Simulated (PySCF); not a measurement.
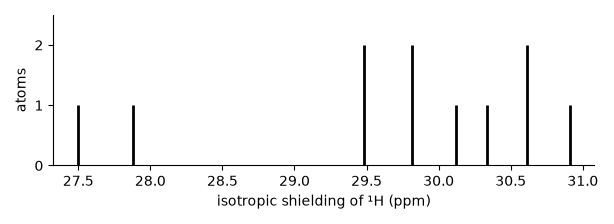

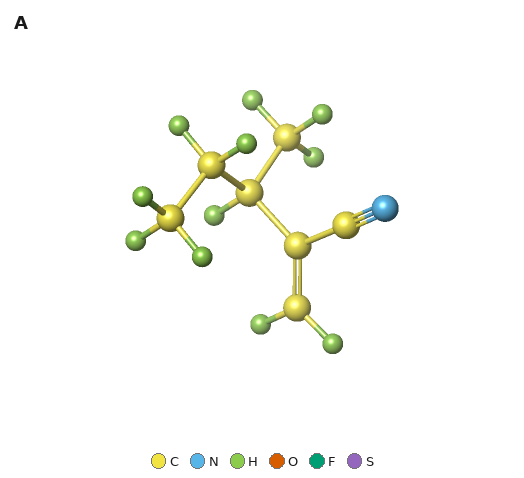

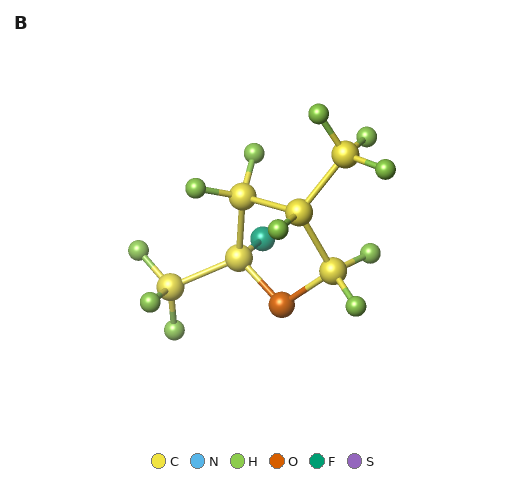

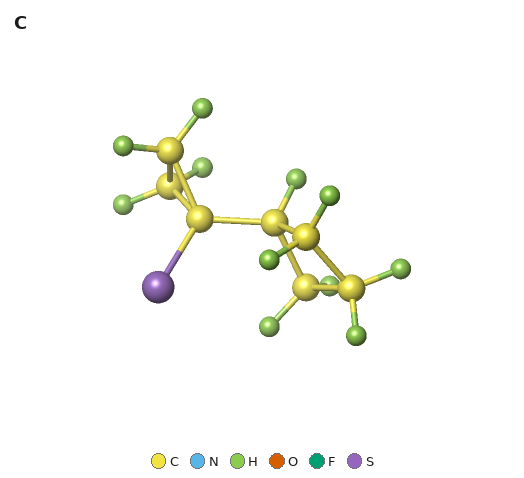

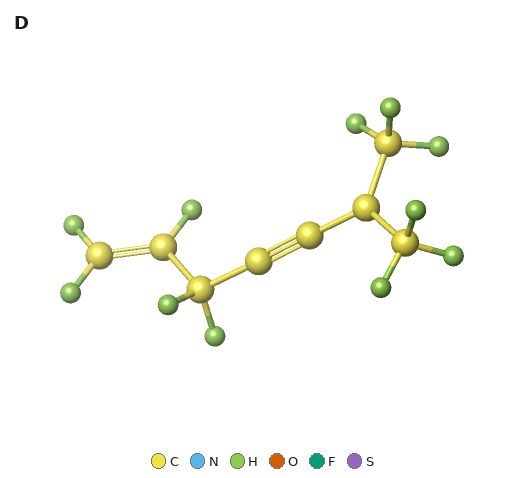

The sticks are computed shieldings of one of the molecules, for one fixed geometry (GFN2-xTB) with near-equal lines merged to their mean. Low shielding means a high chemical shift. Method: GIAO PBE0/pcSseg-1 NMR shielding, non-relativistic, gas phase (PySCF 2.14.0).

Which molecule gives this pattern?

Answer. B, `C[C@@H]1CO[C@](C)(F)C1`. Its 11 H atoms give lines at 27.50, 27.88, 29.48 (2 atoms), 29.81 (2 atoms), 30.12, 30.34, 30.62 (2 atoms), 30.91 ppm.

Run times: 4 timed runs behind this (PBE0/pcSseg-1 NMR shielding; inputs of 19 atoms) needed 26 to 40 s of wall time each, on one thread of AMD EPYC 9R14 or Intel Xeon Platinum 8488C. The hosts were shared with other jobs.
